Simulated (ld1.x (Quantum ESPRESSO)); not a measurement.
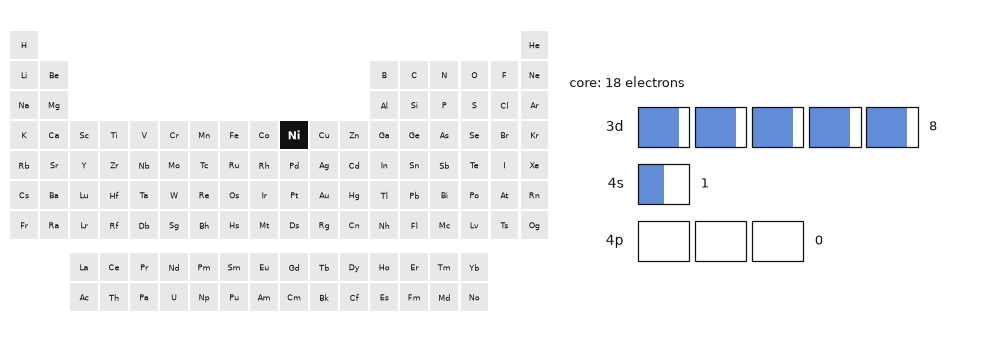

*Left, the place of nickel in the periodic table; right, the valence shells of the reference configuration: a box for each of the 2l + 1 orbitals, shaded by the share of the shell that is filled, with the electron count at the right.*

## Run report: Ni, pseudopotential generation (part 1 of 2)

Nickel (Ni, Z = 28), core [Ar], reference valence 3d8 4s1 4p0 (an ion of charge +1), valence charge 10. Computed at this level: TM potential, LDA (PZ), scalar-relativistic, made with ld1.x (Quantum ESPRESSO) 7.5.

**Key numbers**

- outcome: generated, with a ghost state
- cutoffs needed: 140 Ry and 260 Ry (the cutoffs, on a coarse ladder, from which the occupation-weighted sum of valence levels, in a spherical-Bessel basis at the reference potential, stays within 10 and 1 mRy of its value at 400 Ry); ghost states and empty shells don't enter this sum
- ghost test: ghost state below the valence levels: s at -34.3 eV (spherical-Bessel basis up to 400 Ry, 20 bohr box)
- largest excitation error: -282 meV (all-electron minus pseudo) for 3d7 4s2 4p0, out of 7 test configurations
- range over which the phases arctan(r u′/u) at the test radius agree within 0.05 rad (a looser test near the poles than one of phase shifts): s: between about -2.4 and 3.1 Ry; p: up to about 1.0 Ry; d: up to about 4.8 Ry
- hardware: 1 CPU thread, shared host
- wall time: 1.2 s

**Remarks**

The potential has a bound ghost state, so it can't be used as it stands.

**The input**
```
 &input
   title='Ni', zed=28., rel=1, dft='PZ', iswitch=3,
   config='[Ar] 3d8 4s1 4p0',
   nld=3, rlderiv=2.75, eminld=-3.0, emaxld=5.0, deld=0.02
 /
 &inputp
   pseudotype=2, tm=.true., lloc=-2, rcloc=1.05,
   nlcc=.true., new_core_ps=.true., rcore=1.30,
   file_pseudopw='Ni.UPF', file_wfcaegen='ae.wfc', file_wfcncgen='nc.wfc', file_beta='beta', file_chi='chi'
 /
3
4S  1  0   1.00   0.00  1.70  1.70  0.0
4P  2  1   0.00   0.00  2.55  2.55  0.0
3D  3  2   8.00   0.00  1.35  1.35  0.0
 &test
   configts(1)='3d8 4s1 4p0'
 /
```

**Input of the test run**
```
 &input
   title='Ni', zed=28., rel=1, dft='PZ', iswitch=2,
   config='[Ar] 3d8 4s1 4p0'
 /
 &test
   file_pseudo='Ni.UPF', nconf=10,
   configts(1)='3d8 4s1 4p0',
   configts(2)='3d8 4s2 4p0',
   configts(3)='3d8 4s0 4p0',
   configts(4)='3d7 4s0 4p0',
   configts(5)='3d8 4s1 4p1',
   configts(6)='3d8 4s0 4p2',
   configts(7)='3d7 4s2 4p0',
   configts(8)='3d8 4s1.5 4p0',
   configts(9)='3d8 4s1 4p0', lsdts(9)=1,
   configts(10)='3d8 4s2 4p0', lsdts(10)=1
 /
```

Command:
```bash
ld1.x < Ni.in > Ni.out
```

**Output**
```
     Program LD1 v.7.5
     --------------------------- All-electron run ----------------------------

     Ni
     scalar relativistic calculation

     atomic number is 28.00
     dft =PZ   lsd =0 sic =0 latt =0  beta=0.20 tr2=1.0E-14
     Exchange-correlation= PZ
                           (   1   1   0   0   0   0   0)
     mesh =1195 r(mesh) =  98.77016 a.u. xmin = -7.00 dx = 0.01250
     1 Ry =  13.60569312 eV, c = 137.03599908

     n l     nl                  e(Ry)          e(Ha)          e(eV)
     1 0     1S 1( 2.00)      -603.0106      -301.5053     -8204.3766
     2 0     2S 1( 2.00)       -72.6816       -36.3408      -988.8837
     2 1     2P 1( 6.00)       -62.7110       -31.3555      -853.2271
     3 0     3S 1( 2.00)        -8.7969        -4.3985      -119.6880
     3 1     3P 1( 6.00)        -5.9135        -2.9567       -80.4571
     3 2     3D 1( 8.00)        -1.3422        -0.6711       -18.2610
     4 0     4S 1( 1.00)        -0.9931        -0.4966       -13.5125
     4 1     4P 1( 0.00)        -0.5732        -0.2866        -7.7993

     final scf error:  7.9E-15 reached in  33 iterations

     Etot =   -3035.406302 Ry,   -1517.703151 Ha,  -41298.806649 eV

     Ekin =    3076.284845 Ry,    1538.142422 Ha,   41854.987555 eV
     Encl =   -7272.874887 Ry,   -3636.437444 Ha,  -98952.503839 eV
     Eh   =    1282.163595 Ry,     641.081798 Ha,   17444.724411 eV
     Exc  =    -120.979855 Ry,     -60.489927 Ha,   -1646.014776 eV

     normalization and overlap integrals

     s(1S/1S) =  1.000000  <r> =   0.0542  <r2> =    0.0039  r(max) =   0.0353
     s(2S/2S) =  1.000000  <r> =   0.2454  <r2> =    0.0711  r(max) =   0.2055
     s(2P/2P) =  1.000000  <r> =   0.2155  <r2> =    0.0570  r(max) =   0.1641
     s(3S/3S) =  1.000000  <r> =   0.7418  <r2> =    0.6363  r(max) =   0.6410
     s(3P/3P) =  1.000000  <r> =   0.7797  <r2> =    0.7188  r(max) =   0.6491
     s(3D/3D) =  1.000000  <r> =   0.9916  <r2> =    1.3096  r(max) =   0.6252
     s(4S/4S) =  1.000000  <r> =   2.5188  <r2> =    7.2755  r(max) =   2.1018
     s(4P/4P) =  1.000000  <r> =   3.2118  <r2> =   11.9345  r(max) =   2.6321

     ------------------------ End of All-electron run ------------------------

     --------------------- Generating NC pseudopotential ---------------------

      Generating local potential from pseudized AE potential:
      Matching radius rcloc =   1.0500
      Enforcing V''(0)=0 (lloc=-2)

      Local pseudo, rcloc= 1.044 Estimated cut-off energy=    29.10 Ry

      Computing core charge for nlcc:

       r > 1.31 : true rho core
      Core charge pseudized with two Bessel functions
      Integrated core pseudo-charge :   6.98

      Wfc   4S  rcut= 1.721  Using Troullier-Martins method

      Wfc   4P  rcut= 2.567  Using Troullier-Martins method

      Wfc   3D  rcut= 1.340  Using Troullier-Martins method

     ------------------- End of pseudopotential generation -------------------

     --------------------------- All-electron run ----------------------------

     Ni
     scalar relativistic calculation

     atomic number is 28.00
     dft =PZ   lsd =0 sic =0 latt =0  beta=0.20 tr2=1.0E-14
     Exchange-correlation= PZ
                           (   1   1   0   0   0   0   0)
     mesh =1195 r(mesh) =  98.77016 a.u. xmin = -7.00 dx = 0.01250
     1 Ry =  13.60569312 eV, c = 137.03599908

     n l     nl                  e(Ry)          e(Ha)          e(eV)
     1 0     1S 1( 2.00)      -603.0106      -301.5053     -8204.3766
     2 0     2S 1( 2.00)       -72.6816       -36.3408      -988.8837
     2 1     2P 1( 6.00)       -62.7110       -31.3555      -853.2271
     3 0     3S 1( 2.00)        -8.7969        -4.3985      -119.6880
     3 1     3P 1( 6.00)        -5.9135        -2.9567       -80.4571
     3 2     3D 1( 8.00)        -1.3422        -0.6711       -18.2610
     4 0     4S 1( 1.00)        -0.9931        -0.4966       -13.5125
     4 1     4P 1( 0.00)        -0.5732        -0.2866        -7.7993

     final scf error:  7.9E-15 reached in  33 iterations

     Etot =   -3035.406302 Ry,   -1517.703151 Ha,  -41298.806649 eV

     Ekin =    3076.284845 Ry,    1538.142422 Ha,   41854.987555 eV
     Encl =   -7272.874887 Ry,   -3636.437444 Ha,  -98952.503839 eV
     Eh   =    1282.163595 Ry,     641.081798 Ha,   17444.724411 eV
     Exc  =    -120.979855 Ry,     -60.489927 Ha,   -1646.014776 eV

     normalization and overlap integrals

     s(1S/1S) =  1.000000  <r> =   0.0542  <r2> =    0.0039  r(max) =   0.0353
     s(2S/2S) =  1.000000  <r> =   0.2454  <r2> =    0.0711  r(max) =   0.2055
     s(2P/2P) =  1.000000  <r> =   0.2155  <r2> =    0.0570  r(max) =   0.1641
     s(3S/3S) =  1.000000  <r> =   0.7418  <r2> =    0.6363  r(max) =   0.6410
     s(3P/3P) =  1.000000  <r> =   0.7797  <r2> =    0.7188  r(max) =   0.6491
     s(3D/3D) =  1.000000  <r> =   0.9916  <r2> =    1.3096  r(max) =   0.6252
     s(4S/4S) =  1.000000  <r> =   2.5188  <r2> =    7.2755  r(max) =   2.1018
     s(4P/4P) =  1.000000  <r> =   3.2118  <r2> =   11.9345  r(max) =   2.6321

     ------------------------ End of All-electron run ------------------------

     Computing logarithmic derivative in   2.74990
     Computing logarithmic derivative in   2.74990
     Computing the partial wave expansion
     R is outside the sphere for l=    0 j= 0.00
     R is outside the sphere for l=    1 j= 0.00
     R is outside the sphere for l=    2 j= 0.00

     ---------------------- Testing the pseudopotential ----------------------

     Ni
     scalar relativistic calculation

     atomic number is 28.00   valence charge is 10.00
     dft =PZ   lsd =0 sic =0 latt =0  beta=0.20 tr2=1.0E-14
     mesh =1195 r(mesh) =  98.77016 xmin = -7.00 dx = 0.01250

     n l     nl             e AE (Ry)        e PS (Ry)    De AE-PS (Ry)
     3 2     3D   1( 8.00)       -1.34216       -1.34217        0.00001
     1 0     4S   1( 1.00)       -0.99315       -0.99315        0.00000
     2 1     4P   1( 0.00)       -0.57324       -0.57324        0.00000

     eps = 3.4E-15  iter =  6

     Etot =   -3035.406302 Ry,   -1517.703151 Ha,  -41298.806649 eV
     Etotps =   -87.340370 Ry,     -43.670185 Ha,   -1188.326265 eV

     Ekin =     114.375888 Ry,      57.187944 Ha,    1556.163231 eV
     Encl =    -189.710504 Ry,     -94.855252 Ha,   -2581.142904 eV
     Ehrt =      66.023177 Ry,      33.011589 Ha,     898.291087 eV
     Ecxc =     -28.492075 Ry,     -14.246037 Ha,    -387.654425 eV
     (Ecc =     -11.487866 Ry,      -5.743933 Ha,    -156.300375 eV)
     Epseu=     -49.536855 Ry,     -24.768428 Ha,    -673.983254 eV

     ---------------------- End of pseudopotential test ----------------------
```

**Output of the test run (extracts)**
```
     ---------------------- Testing the pseudopotential ----------------------

     Ni
     scalar relativistic calculation

     atomic number is 28.00   valence charge is 10.00
     dft =PZ   lsd =0 sic =0 latt =0  beta=0.20 tr2=1.0E-14
     mesh =1195 r(mesh) =  98.77016 xmin = -7.00 dx = 0.01250

     n l     nl             e AE (Ry)        e PS (Ry)    De AE-PS (Ry)
     3 2     3D   1( 8.00)       -1.34216       -1.34217        0.00001
     1 0     4S   1( 1.00)       -0.99315       -0.99315        0.00000
     2 1     4P   1( 0.00)       -0.57324       -0.57324        0.00000

     eps = 9.4E-15  iter =  4

     Etot =   -3035.406302 Ry,   -1517.703151 Ha,  -41298.806649 eV
     Etotps =   -87.340372 Ry,     -43.670186 Ha,   -1188.326295 eV

     Ekin =     114.375886 Ry,      57.187943 Ha,    1556.163200 eV
     Encl =    -189.710505 Ry,     -94.855253 Ha,   -2581.142914 eV
     Ehrt =      66.023178 Ry,      33.011589 Ha,     898.291094 eV
     Ecxc =     -28.492075 Ry,     -14.246037 Ha,    -387.654426 eV
     (Ecc =     -11.487866 Ry,      -5.743933 Ha,    -156.300375 eV)
     Epseu=     -49.536855 Ry,     -24.768428 Ha,    -673.983249 eV

     ---------------------- End of pseudopotential test ----------------------

     ---------------------- Testing the pseudopotential ----------------------

     Ni
     scalar relativistic calculation

     atomic number is 28.00   valence charge is 10.00
     dft =PZ   lsd =0 sic =0 latt =0  beta=0.20 tr2=1.0E-14
     mesh =1195 r(mesh) =  98.77016 xmin = -7.00 dx = 0.01250

     n l     nl             e AE (Ry)        e PS (Ry)    De AE-PS (Ry)
     3 2     3D   1( 8.00)       -0.67162       -0.67321        0.00159
     1 0     4S   1( 2.00)       -0.43115       -0.43021       -0.00093
     2 1     4P   1( 0.00)       -0.09863       -0.09848       -0.00015

     eps = 7.4E-16  iter =  9

     Etot =   -3036.111944 Ry,   -1518.055972 Ha,  -41308.407400 eV
     Etotps =   -88.045512 Ry,     -44.022756 Ha,   -1197.920214 eV
     dEtot_ae =      -0.705642 Ry
     dEtot_ps =      -0.705140 Ry,   Delta E=      -0.000502 Ry

     Ekin =     113.504127 Ry,      56.752063 Ha,    1544.302315 eV
     Encl =    -196.302196 Ry,     -98.151098 Ha,   -2670.827437 eV
     Ehrt =      72.340144 Ry,      36.170072 Ha,     984.237798 eV
     Ecxc =     -28.895907 Ry,     -14.447953 Ha,    -393.148840 eV
     (Ecc =     -11.487866 Ry,      -5.743933 Ha,    -156.300375 eV)
     Epseu=     -48.691680 Ry,     -24.345840 Ha,    -662.484050 eV

     ---------------------- End of pseudopotential test ----------------------

     ---------------------- Testing the pseudopotential ----------------------

     Ni
     scalar relativistic calculation

     atomic number is 28.00   valence charge is 10.00
     dft =PZ   lsd =0 sic =0 latt =0  beta=0.20 tr2=1.0E-14
     mesh =1195 r(mesh) =  98.77016 xmin = -7.00 dx = 0.01250

     n l     nl             e AE (Ry)        e PS (Ry)    De AE-PS (Ry)
     3 2     3D   1( 8.00)       -2.10990       -2.10612       -0.00378
     1 0     4S   1( 0.00)       -1.60533       -1.60755        0.00222
     2 1     4P   1( 0.00)       -1.10670       -1.10964        0.00294

     eps = 2.7E-17  iter =  7

     Etot =   -3034.108361 Ry,   -1517.054180 Ha,  -41281.147256 eV
     Etotps =   -86.041331 Ry,     -43.020666 Ha,   -1170.651947 eV
     dEtot_ae =       1.297941 Ry
     dEtot_ps =       1.299041 Ry,   Delta E=      -0.001099 Ry

     Ekin =     115.530097 Ry,      57.765048 Ha,    1571.867043 eV
     Encl =    -182.178819 Ry,     -91.089409 Ha,   -2478.669100 eV
     Ehrt =      59.478344 Ry,      29.739172 Ha,     809.244100 eV
     Ecxc =     -28.077938 Ry,     -14.038969 Ha,    -382.019810 eV
     (Ecc =     -11.487866 Ry,      -5.743933 Ha,    -156.300375 eV)
     Epseu=     -50.793015 Ry,     -25.396508 Ha,    -691.074179 eV

     ---------------------- End of pseudopotential test ----------------------

     ---------------------- Testing the pseudopotential ----------------------

     Ni
     scalar relativistic calculation

     atomic number is 28.00   valence charge is 10.00
     dft =PZ   lsd =0 sic =0 latt =0  beta=0.20 tr2=1.0E-14
     mesh =1195 r(mesh) =  98.77016 xmin = -7.00 dx = 0.01250

     n l     nl             e AE (Ry)        e PS (Ry)    De AE-PS (Ry)
     3 2     3D   1( 7.00)       -3.48270       -3.51369        0.03099  !
     1 0     4S   1( 0.00)       -2.46620       -2.67148        0.20528  !
     2 1     4P   1( 0.00)       -1.86648       -1.88035        0.01387  !

     eps = 1.1E-15  iter = 14

     Etot =   -3031.330247 Ry,   -1515.665124 Ha,  -41243.349100 eV
     Etotps =   -83.252029 Ry,     -41.626014 Ha,   -1132.701557 eV
     dEtot_ae =       4.076055 Ry
     dEtot_ps =       4.088343 Ry,   Delta E=      -0.012288 Ry

     Ekin =     109.922675 Ry,      54.961338 Ha,    1495.574187 eV
     Encl =    -166.094914 Ry,     -83.047457 Ha,   -2259.836423 eV
     Ehrt =      48.684489 Ry,      24.342244 Ha,     662.386215 eV
     Ecxc =     -26.659609 Ry,     -13.329804 Ha,    -362.722455 eV
     (Ecc =     -11.487866 Ry,      -5.743933 Ha,    -156.300375 eV)
     Epseu=     -49.104671 Ry,     -24.552335 Ha,    -668.103081 eV

     ---------------------- End of pseudopotential test ----------------------

     ---------------------- Testing the pseudopotential ----------------------

     Ni
     scalar relativistic calculation

     atomic number is 28.00   valence charge is 10.00
     dft =PZ   lsd =0 sic =0 latt =0  beta=0.20 tr2=1.0E-14
     mesh =1195 r(mesh) =  98.77016 xmin = -7.00 dx = 0.01250

     n l     nl             e AE (Ry)        e PS (Ry)    De AE-PS (Ry)
     3 2     3D   1( 8.00)       -0.81217       -0.81510        0.00293
     1 0     4S   1( 1.00)       -0.52244       -0.52223       -0.00022
     2 1     4P   1( 1.00)       -0.16628       -0.16626       -0.00002

     eps = 5.0E-16  iter =  9

     Etot =   -3035.767989 Ry,   -1517.883994 Ha,  -41303.727647 eV
     Etotps =   -87.702002 Ry,     -43.851001 Ha,   -1193.246531 eV
     dEtot_ae =      -0.361687 Ry
     dEtot_ps =      -0.361631 Ry,   Delta E=      -0.000056 Ry

     Ekin =     114.307360 Ry,      57.153680 Ha,    1555.230857 eV
     Encl =    -194.915725 Ry,     -97.457863 Ha,   -2651.963545 eV
     Ehrt =      70.996516 Ry,      35.498258 Ha,     965.956806 eV
     Ecxc =     -28.774972 Ry,     -14.387486 Ha,    -391.503433 eV
     (Ecc =     -11.487866 Ry,      -5.743933 Ha,    -156.300375 eV)
     Epseu=     -49.315181 Ry,     -24.657590 Ha,    -670.967217 eV

     ---------------------- End of pseudopotential test ----------------------

     ---------------------- Testing the pseudopotential ----------------------

     Ni
     scalar relativistic calculation

     atomic number is 28.00   valence charge is 10.00
     dft =PZ   lsd =0 sic =0 latt =0  beta=0.20 tr2=1.0E-14
     mesh =1195 r(mesh) =  98.77016 xmin = -7.00 dx = 0.01250

     n l     nl             e AE (Ry)        e PS (Ry)    De AE-PS (Ry)
     3 2     3D   1( 8.00)       -0.93074       -0.93441        0.00368
     1 0     4S   1( 0.00)       -0.59442       -0.59462        0.00020
     2 1     4P   1( 2.00)       -0.21641       -0.21643        0.00002

     eps = 2.8E-15  iter = 10

     Etot =   -3035.400642 Ry,   -1517.700321 Ha,  -41298.729638 eV
     Etotps =   -87.334612 Ry,     -43.667306 Ha,   -1188.247929 eV
     dEtot_ae =       0.005660 Ry
     dEtot_ps =       0.005760 Ry,   Delta E=      -0.000100 Ry

     Ekin =     115.116992 Ry,      57.558496 Ha,    1566.246465 eV
     Encl =    -193.744757 Ry,     -96.872379 Ha,   -2636.031713 eV
     Ehrt =      69.903736 Ry,      34.951868 Ha,     951.088780 eV
     Ecxc =     -28.683068 Ry,     -14.341534 Ha,    -390.253014 eV
     (Ecc =     -11.487866 Ry,      -5.743933 Ha,    -156.300375 eV)
     Epseu=     -49.927515 Ry,     -24.963757 Ha,    -679.298447 eV

     ---------------------- End of pseudopotential test ----------------------

     ---------------------- Testing the pseudopotential ----------------------

     Ni
     scalar relativistic calculation

     atomic number is 28.00   valence charge is 10.00
     dft =PZ   lsd =0 sic =0 latt =0  beta=0.20 tr2=1.0E-14
     mesh =1195 r(mesh) =  98.77016 xmin = -7.00 dx = 0.01250

     n l     nl             e AE (Ry)        e PS (Ry)    De AE-PS (Ry)
     3 2     3D   1( 7.00)       -1.78628       -1.83100        0.04472  !
     1 0     4S   1( 2.00)       -1.12277       -1.11983       -0.00293
     2 1     4P   1( 0.00)       -0.65964       -0.65754       -0.00211

     eps = 8.5E-15  iter =  9

     Etot =   -3034.906108 Ry,   -1517.453054 Ha,  -41292.001163 eV
     Etotps =   -86.819424 Ry,     -43.409712 Ha,   -1181.238434 eV
     dEtot_ae =       0.500194 Ry
     dEtot_ps =       0.520948 Ry,   Delta E=      -0.020754 Ry

     Ekin =     108.584853 Ry,      54.292427 Ha,    1477.372191 eV
     Encl =    -182.921835 Ry,     -91.460917 Ha,   -2488.778349 eV
     Ehrt =      62.074308 Ry,      31.037154 Ha,     844.563981 eV
     Ecxc =     -27.684294 Ry,     -13.842147 Ha,    -376.664011 eV
     (Ecc =     -11.487866 Ry,      -5.743933 Ha,    -156.300375 eV)
     Epseu=     -46.872455 Ry,     -23.436228 Ha,    -637.732245 eV

     ---------------------- End of pseudopotential test ----------------------

     ---------------------- Testing the pseudopotential ----------------------

     Ni
     scalar relativistic calculation

     atomic number is 28.00   valence charge is 10.00
     dft =PZ   lsd =0 sic =0 latt =0  beta=0.20 tr2=1.0E-14
     mesh =1195 r(mesh) =  98.77016 xmin = -7.00 dx = 0.01250

     n l     nl             e AE (Ry)        e PS (Ry)    De AE-PS (Ry)
     3 2     3D   1( 8.00)       -0.99253       -0.99347        0.00094
     1 0     4S   1( 1.50)       -0.70250       -0.70188       -0.00062
     2 1     4P   1( 0.00)       -0.32336       -0.32309       -0.00027

     eps = 7.7E-16  iter =  7

     Etot =   -3035.829487 Ry,   -1517.914743 Ha,  -41304.564372 eV
     Etotps =   -87.763426 Ry,     -43.881713 Ha,   -1194.082243 eV
     dEtot_ae =      -0.423185 Ry
     dEtot_ps =      -0.423054 Ry,   Delta E=      -0.000130 Ry

     Ekin =     113.905063 Ry,      56.952531 Ha,    1549.757332 eV
     Encl =    -193.147128 Ry,     -96.573564 Ha,   -2627.900547 eV
     Ehrt =      69.241334 Ry,      34.620667 Ha,     942.076347 eV
     Ecxc =     -28.699502 Ry,     -14.349751 Ha,    -390.476623 eV
     (Ecc =     -11.487866 Ry,      -5.743933 Ha,    -156.300375 eV)
     Epseu=     -49.063193 Ry,     -24.531597 Ha,    -667.538752 eV

     ---------------------- End of pseudopotential test ----------------------
```

(Continued in part 2.)
